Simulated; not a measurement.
# Molecular dynamics, with input and output: CH$_{6}$Si (part 1 of 3)

System: CH$_{6}$Si.
Method: RKS PBE-D4/def2-SVP.

It belongs to a series of runs on one base structure; here: dynamics from the highest image of the converged band. Figures and captions count atoms from 1; the log counts them from 0 in places.

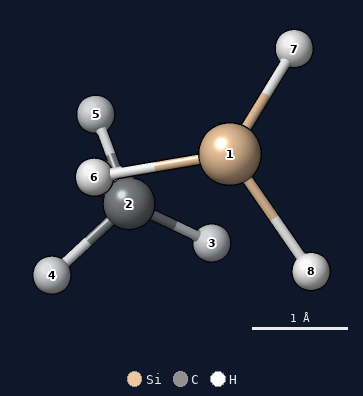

The structure as given in the input (ball-and-stick view, seen at a tilt; atoms are numbered from 1 in the order of the input). Bond lengths as drawn: C–H 1.10 to 1.11 Å and H–Si 1.51 to 1.53 Å.

## Input file
```yaml
crystal:
  periodic: [false, false, false]
  atoms:
    - { symbol: Si, position_ang: [0.269819, 0.010772, -0.48734] }
    - { symbol: C, position_ang: [1.004802, -0.002198, 1.688863] }
    - { symbol: H, position_ang: [0.064166, -0.329388, 2.160971] }
    - { symbol: H, position_ang: [1.819004, -0.699751, 1.963991] }
    - { symbol: H, position_ang: [1.26321, 1.033499, 1.970448] }
    - { symbol: H, position_ang: [1.599065, -0.042186, 0.269645] }
    - { symbol: H, position_ang: [-0.536357, 1.230022, -0.112814] }
    - { symbol: H, position_ang: [-0.58111, -1.200771, -0.191664] }
basis:
  gaussian: { orbitals: def2-SVP }
hamiltonian:
  xc: pbe
  dispersion: d4
md:
  timestep: 0.5
  n_steps: 200
  ensemble: nve
  temperature: 100.0
  initial_velocities: maxwell_boltzmann
  seed: 3381
```

Launched with:
```bash
dft run input.yaml --threads 1 --pin off --max-ram 2048MiB --backend cpu --events-out ev --progress --plain --runs-dir out
```

## What the program printed
```
Engine: dft, aarch64-unknown-linux-gnu
Functional definition: PBE
  parameter kappa = 0.804
  parameter beta = 0.06672455060314922
  exchange = pbe_x(kappa = kappa, mu = beta*pi^2/3)
  correlation = pbe_c(beta = beta)
702 factors; their error is unknown
mean field evaluation 1: about -8992.0245 eV, gradient 5.4e1 eV
mean field evaluation 2: about -8969.8929 eV, gradient 8.9e1 eV
mean field evaluation 4: about -8999.8947 eV, gradient 9.5e0 eV
mean field evaluation 8: about -9000.3570 eV, gradient 6.2e-2 eV
mean field evaluation 16: about -9000.3133 eV, gradient 9.1e-5 eV
mean field -9000.31331445 eV, -330.7554136745 hartree, gradient 1.2e-5 eV, S^2 0.000000; 0 other end points of the search recorded, 0 dependent functions left out
the calculation of the forces begins
reference -9000.31334595 eV, -330.7554148320 hartree; 13, 13 occupied and 49, 49 virtual orbitals, 702 factors
md step     0: t =     0.00 fs  T =   100.0 K  F+E_penalty+E_count = -9000.41975400 eV  E_kin = 0.077556 eV  conserved = -9000.34219800 eV  (25 SCF iters)
these checks for a lower state are left out or cut short: starts, cluster_reference, orbital_swaps, neighbouring_geometries, increment
702 factors; their error is unknown
mean field -9000.31204411 eV, -330.7553669904 hartree, gradient 1.2e-5 eV, S^2 0.000000; 0 other end points of the search recorded, 0 dependent functions left out
the calculation of the forces begins
reference -9000.31207562 eV, -330.7553681484 hartree; 13, 13 occupied and 49, 49 virtual orbitals, 702 factors
md step     1: t =     0.50 fs  T =    98.5 K  F+E_penalty+E_count = -9000.41856124 eV  E_kin = 0.076377 eV  conserved = -9000.34218432 eV  (28 SCF iters)
[... from here on the SCF iterations and repeated set-up lines of each step are left out, up to the last step ...]
md step     2: t =     1.00 fs  T =    94.6 K  F+E_penalty+E_count = -9000.41550505 eV  E_kin = 0.073365 eV  conserved = -9000.34214022 eV  (28 SCF iters)
md step     3: t =     1.50 fs  T =    89.2 K  F+E_penalty+E_count = -9000.41128744 eV  E_kin = 0.069209 eV  conserved = -9000.34207820 eV  (28 SCF iters)
md step     4: t =     2.00 fs  T =    83.6 K  F+E_penalty+E_count = -9000.40688158 eV  E_kin = 0.064863 eV  conserved = -9000.34201890 eV  (28 SCF iters)
md step     5: t =     2.50 fs  T =    78.9 K  F+E_penalty+E_count = -9000.40321046 eV  E_kin = 0.061227 eV  conserved = -9000.34198311 eV  (21 SCF iters)
md step     6: t =     3.00 fs  T =    75.9 K  F+E_penalty+E_count = -9000.40083514 eV  E_kin = 0.058854 eV  conserved = -9000.34198083 eV  (21 SCF iters)
md step     7: t =     3.50 fs  T =    74.5 K  F+E_penalty+E_count = -9000.39979560 eV  E_kin = 0.057788 eV  conserved = -9000.34200800 eV  (21 SCF iters)
md step     8: t =     4.00 fs  T =    74.3 K  F+E_penalty+E_count = -9000.39967209 eV  E_kin = 0.057624 eV  conserved = -9000.34204838 eV  (21 SCF iters)
md step     9: t =     4.50 fs  T =    74.5 K  F+E_penalty+E_count = -9000.39983470 eV  E_kin = 0.057753 eV  conserved = -9000.34208180 eV  (27 SCF iters)
md step    10: t =     5.00 fs  T =    74.4 K  F+E_penalty+E_count = -9000.39975848 eV  E_kin = 0.057667 eV  conserved = -9000.34209169 eV  (27 SCF iters)
md step    11: t =     5.50 fs  T =    73.8 K  F+E_penalty+E_count = -9000.39927509 eV  E_kin = 0.057203 eV  conserved = -9000.34207246 eV  (26 SCF iters)
md step    12: t =     6.00 fs  T =    73.0 K  F+E_penalty+E_count = -9000.39867114 eV  E_kin = 0.056643 eV  conserved = -9000.34202801 eV  (27 SCF iters)
md step    13: t =     6.50 fs  T =    73.1 K  F+E_penalty+E_count = -9000.39863295 eV  E_kin = 0.056663 eV  conserved = -9000.34196956 eV  (27 SCF iters)
md step    14: t =     7.00 fs  T =    75.0 K  F+E_penalty+E_count = -9000.40007986 eV  E_kin = 0.058171 eV  conserved = -9000.34190926 eV  (26 SCF iters)
md step    15: t =     7.50 fs  T =    80.1 K  F+E_penalty+E_count = -9000.40396250 eV  E_kin = 0.062103 eV  conserved = -9000.34185904 eV  (27 SCF iters)
md step    16: t =     8.00 fs  T =    89.3 K  F+E_penalty+E_count = -9000.41107790 eV  E_kin = 0.069251 eV  conserved = -9000.34182651 eV  (27 SCF iters)
md step    17: t =     8.50 fs  T =   103.3 K  F+E_penalty+E_count = -9000.42194918 eV  E_kin = 0.080135 eV  conserved = -9000.34181413 eV  (27 SCF iters)
md step    18: t =     9.00 fs  T =   122.5 K  F+E_penalty+E_count = -9000.43678800 eV  E_kin = 0.094969 eV  conserved = -9000.34181919 eV  (27 SCF iters)
md step    19: t =     9.50 fs  T =   146.6 K  F+E_penalty+E_count = -9000.45554239 eV  E_kin = 0.113708 eV  conserved = -9000.34183468 eV  (26 SCF iters)
md step    20: t =    10.00 fs  T =   175.6 K  F+E_penalty+E_count = -9000.47801462 eV  E_kin = 0.136163 eV  conserved = -9000.34185177 eV  (28 SCF iters)
md step    21: t =    10.50 fs  T =   209.1 K  F+E_penalty+E_count = -9000.50401025 eV  E_kin = 0.162146 eV  conserved = -9000.34186394 eV  (28 SCF iters)
md step    22: t =    11.00 fs  T =   247.0 K  F+E_penalty+E_count = -9000.53345215 eV  E_kin = 0.191579 eV  conserved = -9000.34187306 eV  (28 SCF iters)
md step    23: t =    11.50 fs  T =   289.4 K  F+E_penalty+E_count = -9000.56636738 eV  E_kin = 0.224471 eV  conserved = -9000.34189631 eV  (28 SCF iters)
md step    24: t =    12.00 fs  T =   336.1 K  F+E_penalty+E_count = -9000.60264894 eV  E_kin = 0.260679 eV  conserved = -9000.34197029 eV  (28 SCF iters)
md step    25: t =    12.50 fs  T =   386.0 K  F+E_penalty+E_count = -9000.64153638 eV  E_kin = 0.299388 eV  conserved = -9000.34214828 eV  (28 SCF iters)
md step    26: t =    13.00 fs  T =   436.3 K  F+E_penalty+E_count = -9000.68086959 eV  E_kin = 0.338384 eV  conserved = -9000.34248573 eV  (28 SCF iters)
md step    27: t =    13.50 fs  T =   481.4 K  F+E_penalty+E_count = -9000.71635724 eV  E_kin = 0.373351 eV  conserved = -9000.34300607 eV  (27 SCF iters, 3 dispersion substeps)
md step    28: t =    14.00 fs  T =   512.8 K  F+E_penalty+E_count = -9000.74136569 eV  E_kin = 0.397715 eV  conserved = -9000.34365084 eV  (27 SCF iters, 3 dispersion substeps)
md step    29: t =    14.50 fs  T =   520.6 K  F+E_penalty+E_count = -9000.74798612 eV  E_kin = 0.403765 eV  conserved = -9000.34422149 eV  (27 SCF iters, 3 dispersion substeps)
md step    30: t =    15.00 fs  T =   497.4 K  F+E_penalty+E_count = -9000.73012670 eV  E_kin = 0.385755 eV  conserved = -9000.34437202 eV  (27 SCF iters, 3 dispersion substeps)
md step    31: t =    15.50 fs  T =   444.6 K  F+E_penalty+E_count = -9000.68854227 eV  E_kin = 0.344790 eV  conserved = -9000.34375265 eV  (26 SCF iters, 3 dispersion substeps)
md step    32: t =    16.00 fs  T =   377.9 K  F+E_penalty+E_count = -9000.63546614 eV  E_kin = 0.293110 eV  conserved = -9000.34235579 eV  (27 SCF iters, 3 dispersion substeps)
md step    33: t =    16.50 fs  T =   326.3 K  F+E_penalty+E_count = -9000.59388107 eV  E_kin = 0.253063 eV  conserved = -9000.34081854 eV  (27 SCF iters, 3 dispersion substeps)
md step    34: t =    17.00 fs  T =   319.1 K  F+E_penalty+E_count = -9000.58763804 eV  E_kin = 0.247482 eV  conserved = -9000.34015611 eV  (27 SCF iters, 3 dispersion substeps)
md step    35: t =    17.50 fs  T =   368.6 K  F+E_penalty+E_count = -9000.62676887 eV  E_kin = 0.285889 eV  conserved = -9000.34088020 eV  (27 SCF iters, 3 dispersion substeps)
md step    36: t =    18.00 fs  T =   461.3 K  F+E_penalty+E_count = -9000.70027384 eV  E_kin = 0.357800 eV  conserved = -9000.34247361 eV  (27 SCF iters, 3 dispersion substeps)
md step    37: t =    18.50 fs  T =   566.7 K  F+E_penalty+E_count = -9000.78344701 eV  E_kin = 0.439513 eV  conserved = -9000.34393439 eV  (27 SCF iters, 3 dispersion substeps)
md step    38: t =    19.00 fs  T =   654.7 K  F+E_penalty+E_count = -9000.85242649 eV  E_kin = 0.507783 eV  conserved = -9000.34464356 eV  (27 SCF iters, 3 dispersion substeps)
md step    39: t =    19.50 fs  T =   708.2 K  F+E_penalty+E_count = -9000.89387480 eV  E_kin = 0.549271 eV  conserved = -9000.34460371 eV  (25 SCF iters, 3 dispersion substeps)
md step    40: t =    20.00 fs  T =   724.2 K  F+E_penalty+E_count = -9000.90579265 eV  E_kin = 0.561659 eV  conserved = -9000.34413349 eV  (27 SCF iters, 3 dispersion substeps)
md step    41: t =    20.50 fs  T =   708.9 K  F+E_penalty+E_count = -9000.89330926 eV  E_kin = 0.549769 eV  conserved = -9000.34354021 eV  (27 SCF iters, 3 dispersion substeps)
md step    42: t =    21.00 fs  T =   672.0 K  F+E_penalty+E_count = -9000.86417803 eV  E_kin = 0.521183 eV  conserved = -9000.34299552 eV  (26 SCF iters, 3 dispersion substeps)
md step    43: t =    21.50 fs  T =   623.4 K  F+E_penalty+E_count = -9000.82603597 eV  E_kin = 0.483480 eV  conserved = -9000.34255569 eV  (26 SCF iters, 3 dispersion substeps)
md step    44: t =    22.00 fs  T =   571.4 K  F+E_penalty+E_count = -9000.78534028 eV  E_kin = 0.443122 eV  conserved = -9000.34221788 eV  (27 SCF iters, 3 dispersion substeps)
md step    45: t =    22.50 fs  T =   522.5 K  F+E_penalty+E_count = -9000.74722490 eV  E_kin = 0.405261 eV  conserved = -9000.34196399 eV  (28 SCF iters, 3 dispersion substeps)
md step    46: t =    23.00 fs  T =   482.1 K  F+E_penalty+E_count = -9000.71564050 eV  E_kin = 0.373860 eV  conserved = -9000.34178052 eV  (28 SCF iters, 3 dispersion substeps)
md step    47: t =    23.50 fs  T =   453.6 K  F+E_penalty+E_count = -9000.69347214 eV  E_kin = 0.351811 eV  conserved = -9000.34166096 eV  (28 SCF iters, 3 dispersion substeps)
md step    48: t =    24.00 fs  T =   439.7 K  F+E_penalty+E_count = -9000.68259384 eV  E_kin = 0.340993 eV  conserved = -9000.34160052 eV  (28 SCF iters, 3 dispersion substeps)
md step    49: t =    24.50 fs  T =   441.4 K  F+E_penalty+E_count = -9000.68393453 eV  E_kin = 0.342343 eV  conserved = -9000.34159187 eV  (28 SCF iters, 3 dispersion substeps)
md step    50: t =    25.00 fs  T =   459.0 K  F+E_penalty+E_count = -9000.69760523 eV  E_kin = 0.355979 eV  conserved = -9000.34162641 eV  (28 SCF iters, 3 dispersion substeps)
md step    51: t =    25.50 fs  T =   491.7 K  F+E_penalty+E_count = -9000.72304513 eV  E_kin = 0.381343 eV  conserved = -9000.34170231 eV  (28 SCF iters, 3 dispersion substeps)
md step    52: t =    26.00 fs  T =   538.0 K  F+E_penalty+E_count = -9000.75905475 eV  E_kin = 0.417220 eV  conserved = -9000.34183456 eV  (27 SCF iters, 3 dispersion substeps)
md step    53: t =    26.50 fs  T =   595.1 K  F+E_penalty+E_count = -9000.80356344 eV  E_kin = 0.461502 eV  conserved = -9000.34206152 eV  (27 SCF iters, 3 dispersion substeps)
md step    54: t =    27.00 fs  T =   658.4 K  F+E_penalty+E_count = -9000.85308419 eV  E_kin = 0.510643 eV  conserved = -9000.34244130 eV  (27 SCF iters, 3 dispersion substeps)
md step    55: t =    27.50 fs  T =   720.7 K  F+E_penalty+E_count = -9000.90200288 eV  E_kin = 0.558974 eV  conserved = -9000.34302845 eV  (27 SCF iters, 3 dispersion substeps)
md step    56: t =    28.00 fs  T =   771.3 K  F+E_penalty+E_count = -9000.94199402 eV  E_kin = 0.598167 eV  conserved = -9000.34382694 eV  (27 SCF iters, 3 dispersion substeps)
md step    57: t =    28.50 fs  T =   796.2 K  F+E_penalty+E_count = -9000.96223244 eV  E_kin = 0.617532 eV  conserved = -9000.34470047 eV  (27 SCF iters, 3 dispersion substeps)
md step    58: t =    29.00 fs  T =   782.0 K  F+E_penalty+E_count = -9000.95173297 eV  E_kin = 0.606451 eV  conserved = -9000.34528242 eV  (26 SCF iters, 3 dispersion substeps)
md step    59: t =    29.50 fs  T =   722.0 K  F+E_penalty+E_count = -9000.90499484 eV  E_kin = 0.559983 eV  conserved = -9000.34501185 eV  (27 SCF iters, 3 dispersion substeps)
md step    60: t =    30.00 fs  T =   627.2 K  F+E_penalty+E_count = -9000.82995920 eV  E_kin = 0.486453 eV  conserved = -9000.34350645 eV  (27 SCF iters, 3 dispersion substeps)
md step    61: t =    30.50 fs  T =   530.3 K  F+E_penalty+E_count = -9000.75248212 eV  E_kin = 0.411258 eV  conserved = -9000.34122423 eV  (27 SCF iters, 3 dispersion substeps)
md step    62: t =    31.00 fs  T =   475.4 K  F+E_penalty+E_count = -9000.70830067 eV  E_kin = 0.368671 eV  conserved = -9000.33963013 eV  (26 SCF iters, 3 dispersion substeps)
md step    63: t =    31.50 fs  T =   491.8 K  F+E_penalty+E_count = -9000.72143653 eV  E_kin = 0.381403 eV  conserved = -9000.34003329 eV  (27 SCF iters, 3 dispersion substeps)
md step    64: t =    32.00 fs  T =   572.0 K  F+E_penalty+E_count = -9000.78577771 eV  E_kin = 0.443637 eV  conserved = -9000.34214110 eV  (27 SCF iters, 3 dispersion substeps)
md step    65: t =    32.50 fs  T =   676.7 K  F+E_penalty+E_count = -9000.86922355 eV  E_kin = 0.524838 eV  conserved = -9000.34438516 eV  (27 SCF iters, 3 dispersion substeps)
md step    66: t =    33.00 fs  T =   761.4 K  F+E_penalty+E_count = -9000.93606406 eV  E_kin = 0.590532 eV  conserved = -9000.34553175 eV  (27 SCF iters, 3 dispersion substeps)
md step    67: t =    33.50 fs  T =   799.8 K  F+E_penalty+E_count = -9000.96570716 eV  E_kin = 0.620268 eV  conserved = -9000.34543947 eV  (27 SCF iters, 3 dispersion substeps)
md step    68: t =    34.00 fs  T =   788.5 K  F+E_penalty+E_count = -9000.95616464 eV  E_kin = 0.611542 eV  conserved = -9000.34462310 eV  (27 SCF iters, 3 dispersion substeps)
md step    69: t =    34.50 fs  T =   739.7 K  F+E_penalty+E_count = -9000.91733562 eV  E_kin = 0.573707 eV  conserved = -9000.34362891 eV  (27 SCF iters, 3 dispersion substeps)
md step    70: t =    35.00 fs  T =   670.7 K  F+E_penalty+E_count = -9000.86295915 eV  E_kin = 0.520189 eV  conserved = -9000.34277044 eV  (27 SCF iters, 3 dispersion substeps)
md step    71: t =    35.50 fs  T =   597.5 K  F+E_penalty+E_count = -9000.80557357 eV  E_kin = 0.463428 eV  conserved = -9000.34214542 eV  (27 SCF iters, 3 dispersion substeps)
md step    72: t =    36.00 fs  T =   532.4 K  F+E_penalty+E_count = -9000.75464494 eV  E_kin = 0.412911 eV  conserved = -9000.34173348 eV  (27 SCF iters, 3 dispersion substeps)
md step    73: t =    36.50 fs  T =   483.6 K  F+E_penalty+E_count = -9000.71657112 eV  E_kin = 0.375093 eV  conserved = -9000.34147842 eV  (27 SCF iters, 3 dispersion substeps)
md step    74: t =    37.00 fs  T =   456.5 K  F+E_penalty+E_count = -9000.69536095 eV  E_kin = 0.354026 eV  conserved = -9000.34133506 eV  (27 SCF iters, 3 dispersion substeps)
md step    75: t =    37.50 fs  T =   453.8 K  F+E_penalty+E_count = -9000.69325929 eV  E_kin = 0.351971 eV  conserved = -9000.34128841 eV  (28 SCF iters, 3 dispersion substeps)
md step    76: t =    38.00 fs  T =   476.6 K  F+E_penalty+E_count = -9000.71097040 eV  E_kin = 0.369614 eV  conserved = -9000.34135672 eV  (27 SCF iters, 3 dispersion substeps)
md step    77: t =    38.50 fs  T =   523.2 K  F+E_penalty+E_count = -9000.74738411 eV  E_kin = 0.405798 eV  conserved = -9000.34158595 eV  (27 SCF iters, 3 dispersion substeps)
md step    78: t =    39.00 fs  T =   589.1 K  F+E_penalty+E_count = -9000.79889119 eV  E_kin = 0.456854 eV  conserved = -9000.34203763 eV  (26 SCF iters, 3 dispersion substeps)
md step    79: t =    39.50 fs  T =   665.0 K  F+E_penalty+E_count = -9000.85852270 eV  E_kin = 0.515756 eV  conserved = -9000.34276636 eV  (27 SCF iters, 3 dispersion substeps)
md step    80: t =    40.00 fs  T =   737.0 K  F+E_penalty+E_count = -9000.91532175 eV  E_kin = 0.571549 eV  conserved = -9000.34377268 eV  (28 SCF iters, 3 dispersion substeps)
md step    81: t =    40.50 fs  T =   786.2 K  F+E_penalty+E_count = -9000.95468765 eV  E_kin = 0.609769 eV  conserved = -9000.34491819 eV  (28 SCF iters, 3 dispersion substeps)
md step    82: t =    41.00 fs  T =   793.1 K  F+E_penalty+E_count = -9000.96093231 eV  E_kin = 0.615114 eV  conserved = -9000.34581837 eV  (27 SCF iters, 3 dispersion substeps)
md step    83: t =    41.50 fs  T =   744.7 K  F+E_penalty+E_count = -9000.92342980 eV  E_kin = 0.577596 eV  conserved = -9000.34583356 eV  (28 SCF iters, 3 dispersion substeps)
md step    84: t =    42.00 fs  T =   646.7 K  F+E_penalty+E_count = -9000.84596772 eV  E_kin = 0.501556 eV  conserved = -9000.34441218 eV  (28 SCF iters, 3 dispersion substeps)
md step    85: t =    42.50 fs  T =   531.1 K  F+E_penalty+E_count = -9000.75374393 eV  E_kin = 0.411895 eV  conserved = -9000.34184876 eV  (27 SCF iters, 3 dispersion substeps)
md step    86: t =    43.00 fs  T =   448.3 K  F+E_penalty+E_count = -9000.68736826 eV  E_kin = 0.347671 eV  conserved = -9000.33969731 eV  (27 SCF iters, 3 dispersion substeps)
md step    87: t =    43.50 fs  T =   438.3 K  F+E_penalty+E_count = -9000.67954943 eV  E_kin = 0.339899 eV  conserved = -9000.33965021 eV  (28 SCF iters, 3 dispersion substeps)
md step    88: t =    44.00 fs  T =   502.1 K  F+E_penalty+E_count = -9000.73110003 eV  E_kin = 0.389414 eV  conserved = -9000.34168618 eV  (27 SCF iters, 3 dispersion substeps)
md step    89: t =    44.50 fs  T =   602.2 K  F+E_penalty+E_count = -9000.81118361 eV  E_kin = 0.467063 eV  conserved = -9000.34412074 eV  (27 SCF iters, 3 dispersion substeps)
```

Timing: the PBE-D4/def2-SVP dynamics run behind this (8 atoms in its input) needed 4 min (wall time) on one thread of Arm Neoverse V1, with a peak memory of 0.099 GiB. The host was shared with other jobs. The program was a development build.
